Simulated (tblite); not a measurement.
**GFN2-xTB run of AlSiH4BrO (SMILES [SiH3][O][AlH][Br])**

What is the vertical singlet–triplet gap of AlSiH4BrO at GFN2-xTB? 

Program for the calculation: tblite 0.8.0.

31 further runs of the same task are left out: 31 set aside as unsound or not needed.

### 1 The structure to begin with

AlSiH4BrO has 8 atoms, charge 0, and is taken as a singlet. As SMILES, `[SiH3][O][AlH][Br]`. The shape is that of a PBE0-D4/def2-TZVP optimisation. This is one conformer, not always the lowest.

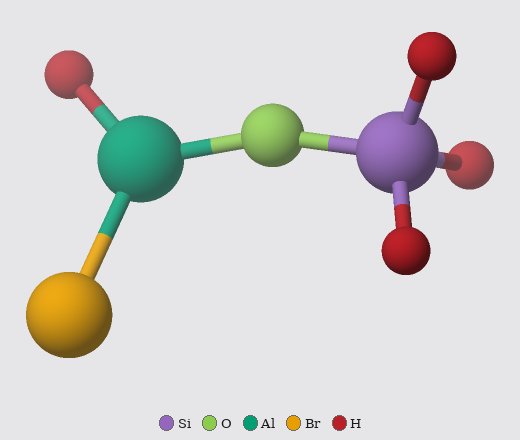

The structure, seen from a chosen angle (silicon purple, oxygen green, aluminium teal, bromine amber, hydrogen red).

### 2 Energy and forces at GFN2-xTB

Input file start.xyz:

```xyz
8

Si     0.250200     1.429600    -0.019400
O      0.225300    -0.165000     0.322100
Al    -0.135300    -1.794300     0.210400
Br    -1.483900    -2.482000    -1.452100
H     -0.434300     1.701400    -1.310800
H     -0.439100     2.177700     1.063600
H      1.659500     1.891000    -0.110500
H      0.449800    -2.815700     1.241100
```

Input file job.py:

```python
import json
import numpy as np
from tblite.interface import Calculator
from tblite.interface import symbols_to_numbers

symbols = list(map(str, np.loadtxt("start.xyz", skiprows=2, usecols=0, dtype=str, ndmin=1)))
numbers = np.array(symbols_to_numbers(symbols))
positions = np.loadtxt("start.xyz", skiprows=2, usecols=(1, 2, 3), ndmin=2) / 0.5291772

calculator = Calculator("GFN2-xTB", numbers, positions, charge=0, uhf=0)
calculator.set("verbosity", 0)
calculator.set("accuracy", 0.1)
calculator.add("spin-polarization", 1.0)
sp = calculator.singlepoint()

print(f"Total energy: {sp.get('energy') * 2625.4996:.8f} kJ/mol")
eps = np.atleast_2d(sp.get("orbital-energies")) * 27.211386
occ = np.atleast_2d(sp.get("orbital-occupations"))
filled = occ.sum(axis=0) if eps.shape[0] == 1 else occ[0]
homo = np.nonzero(filled > 0.5)[0].max()
print("  MO   occupation   energy/eV")
for i in range(max(0, homo - 4), min(eps.shape[1], homo + 5)):
    print(f"{i + 1:4d} {filled[i]:10.4f} {eps[0, i]:12.4f}")
mu = sp.get("dipole") * 2.541746
print(f"Dipole moment: {np.linalg.norm(mu):.4f} D, components " + " ".join(f"{c:.4f}" for c in mu))
q = sp.get("charges")
g = sp.get("gradient")
print("atom     charge      dE/dx        dE/dy        dE/dz   (Eh/bohr)")
for i, s in enumerate(symbols):
    print(f"{s:<2}{i + 1:<3} {q[i]:9.4f} {g[i, 0]:12.7f} {g[i, 1]:12.7f} {g[i, 2]:12.7f}")
print(f"gradient norm {np.linalg.norm(g):.6f} Eh/bohr")
out = {k: np.asarray(sp.get(k)).tolist() for k in ("energy", "gradient", "charges", "dipole", "orbital-energies", "orbital-occupations")}
out.update(symbols=symbols, positions=(positions * 0.529177210903).tolist())
json.dump(out, open("results.json", "w"))
```

Run with:

```bash
$ python job.py
```

Standard output:

```text
Total energy: -34621.40397872 kJ/mol
  MO   occupation   energy/eV
   8     1.0000     -12.0416
   9     1.0000     -12.0142
  10     1.0000     -11.8981
  11     1.0000     -11.7372
  12     1.0000     -11.6862
  13     0.0000      -7.1149
  14     0.0000      -5.5383
  15     0.0000      -5.0876
  16     0.0000      -4.9984
Dipole moment: 3.7166 D, components 2.1841 1.5362 2.5852
atom     charge      dE/dx        dE/dy        dE/dz   (Eh/bohr)
Si1      0.5382   -0.0020237   -0.0246374    0.0031330
O 2     -0.4364    0.0029034    0.0074875    0.0022764
Al3      0.4528   -0.0048576    0.0063442   -0.0082876
Br4     -0.1708   -0.0008278    0.0006152   -0.0012180
H 5     -0.0824   -0.0029340    0.0047855   -0.0064586
H 6     -0.0910   -0.0024708    0.0079640    0.0034668
H 7     -0.0913    0.0057733    0.0069637   -0.0012025
H 8     -0.1191    0.0044373   -0.0095227    0.0082905
gradient norm 0.035254 Eh/bohr
```

Run time: 0.29 s. Hardware: 1 thread of Intel Xeon at 2.70GHz, shared host.

### 3 The triplet

Input file xtb_job.py:

```python
"""GFN2-xTB energy and gradient"""
import json
import numpy as np
from tblite.interface import Calculator

symbols = ["Si", "O", "Al", "Br", "H", "H", "H", "H"]
numbers = np.array([14, 8, 13, 35, 1, 1, 1, 1])
positions = np.array([  # bohr
    [0.472809, 2.701552, -0.036661],
    [0.425755, -0.311805, 0.608681],
    [-0.255680, -3.390736, 0.397598],
    [-2.804165, -4.690300, -2.744071],
    [-0.820708, 3.215180, -2.477053],
    [-0.829779, 4.115257, 2.009913],
    [3.136001, 3.573472, -0.208815],
    [0.849999, -5.320902, 2.345339],
])

calc = Calculator("GFN2-xTB", numbers, positions, charge=0, uhf=2)
calc.set("accuracy", 0.1)
calc.add("spin-polarization", 1.0)
result = calc.singlepoint()

print(f"E(total): {result.get('energy'):.8f} Eh")
eps = np.atleast_2d(result.get("orbital-energies")) * 27.211386
occ = np.atleast_2d(result.get("orbital-occupations"))
filled = occ.sum(axis=0) if eps.shape[0] == 1 else occ[0]
homo = np.nonzero(filled > 0.5)[0].max()
print(f"HOMO {eps[0, homo]:.4f} eV")
if homo + 1 < eps.shape[1]:
    print(f"LUMO {eps[0, homo + 1]:.4f} eV, gap {eps[0, homo + 1] - eps[0, homo]:.4f} eV")
mu = result.get("dipole") * 2.541746
print(f"dipole: {np.linalg.norm(mu):.4f} D, components " + " ".join(f"{c:.4f}" for c in mu))
q = result.get("charges")
g = result.get("gradient")
print("atom     charge      dE/dx        dE/dy        dE/dz   (Eh/bohr)")
for i, s in enumerate(symbols):
    print(f"{s:<2}{i + 1:<3} {q[i]:9.4f} {g[i, 0]:12.7f} {g[i, 1]:12.7f} {g[i, 2]:12.7f}")
print(f"gradient norm {np.linalg.norm(g):.6f} Eh/bohr")
out = {k: np.asarray(result.get(k)).tolist() for k in ("energy", "gradient", "charges", "dipole", "orbital-energies", "orbital-occupations")}
out.update(symbols=symbols, positions=(positions * 0.529177210903).tolist())
json.dump(out, open("results.json", "w"))
```

Run with:

```bash
$ python xtb_job.py
```

Standard output:

```text
------------------------------------------------------------
  cycle        total energy    energy error   density error
------------------------------------------------------------
      1     -12.65257960074  -1.2720385E+01   6.1044480E-01
      2     -12.49832622112   1.5425338E-01   4.9643138E-01
      3     -12.82484752580  -3.2652130E-01   3.9309291E-01
      4     -13.00022507671  -1.7537755E-01   2.5876248E-01
      5     -12.88499777931   1.1522730E-01   2.8676804E-01
      6     -13.00316474216  -1.1816696E-01   2.0223470E-01
      7     -13.01115128860  -7.9865464E-03   1.6900100E-01
      8     -13.00719605257   3.9552360E-03   1.5171354E-01
      9     -13.00272848436   4.4675682E-03   1.3157475E-01
     10     -13.01526374790  -1.2535264E-02   1.2911616E-01
     11     -13.01642058095  -1.1568330E-03   6.8158471E-02
     12     -13.01911136617  -2.6907852E-03   5.1647503E-02
     13     -13.01840138419   7.0998198E-04   4.1597503E-02
     14     -13.01949475328  -1.0933691E-03   2.4175423E-02
     15     -13.01091150803   8.5832452E-03   5.6496502E-02
     16     -13.01825773968  -7.3462316E-03   2.8936203E-02
     17     -13.01988368430  -1.6259446E-03   1.4895242E-02
     18     -13.02013506064  -2.5137634E-04   1.0512628E-02
     19     -13.02020840324  -7.3342595E-05   5.8419696E-03
     20     -13.02026713848  -5.8735242E-05   3.1299682E-03
     21     -13.02028453326  -1.7394784E-05   2.2404410E-03
     22     -13.02028515412  -6.2085640E-07   1.3591720E-03
     23     -13.02029017473  -5.0206129E-06   5.9888851E-04
     24     -13.02029133620  -1.1614655E-06   1.3722458E-04
     25     -13.02029127426   6.1932596E-08   2.2880565E-04
     26     -13.02029131945  -4.5182542E-08   1.6460129E-04
     27     -13.02029132750  -8.0522007E-09   1.3525722E-04
     28     -13.02029136628  -3.8780993E-08   5.8181412E-05
     29     -13.02029137428  -7.9995939E-09   1.0774825E-05
     30     -13.02029137452  -2.4078162E-10   1.9634572E-06
------------------------------------------------------------

 total:                                   0.039 sec
E(total): -13.02029137 Eh
HOMO -7.2216 eV
LUMO -5.6208 eV, gap 1.6007 eV
dipole: 3.4352 D, components 1.9617 1.8419 2.1352
atom     charge      dE/dx        dE/dy        dE/dz   (Eh/bohr)
Si1      0.5200   -0.0032778   -0.0055113   -0.0053044
O 2     -0.4567   -0.0005073   -0.0318075    0.0070604
Al3      0.2953   -0.0072252   -0.0084422   -0.0077921
Br4     -0.1386    0.0201564    0.0113320    0.0245834
H 5     -0.0579   -0.0020271    0.0037883   -0.0039864
H 6     -0.0766   -0.0018717    0.0061402    0.0037153
H 7     -0.0730    0.0048911    0.0050794   -0.0000528
H 8     -0.0124   -0.0101385    0.0194212   -0.0182235
gradient norm 0.058356 Eh/bohr
```

Run time: 0.29 s. Hardware: 1 thread of Intel Xeon at 2.70GHz, shared host.

### 4 Results

At GFN2-xTB:

| quantity | value |
| --- | --- |
| singlet: total energy | -13.18660 Eh |
| singlet: dipole moment | 3.72 D |
| singlet: HOMO energy | -11.69 eV |
| singlet: LUMO energy | -7.11 eV |
| singlet: HOMO–LUMO gap | 4.57 eV |
| singlet: largest force on an atom | 1.281 eV/Å |
| triplet: total energy | -13.02029 Eh |
| triplet: dipole moment | 3.44 D |
| triplet: HOMO energy (as the program lists it) | -7.22 eV |
| triplet: LUMO energy (as the program lists it) | -5.62 eV |
| triplet: largest force on an atom | 1.735 eV/Å |
| vertical energy of the triplet above the singlet | 4.525 eV |

In words: At this shape the triplet lies 4.53 eV (437 kJ/mol) above the singlet. The largest force (singlet) is 1.28 eV/Å: the shape isn't a stationary point for this species at this level. Mulliken charges (triplet) run from -0.46 on O2 to +0.52 on Si1.
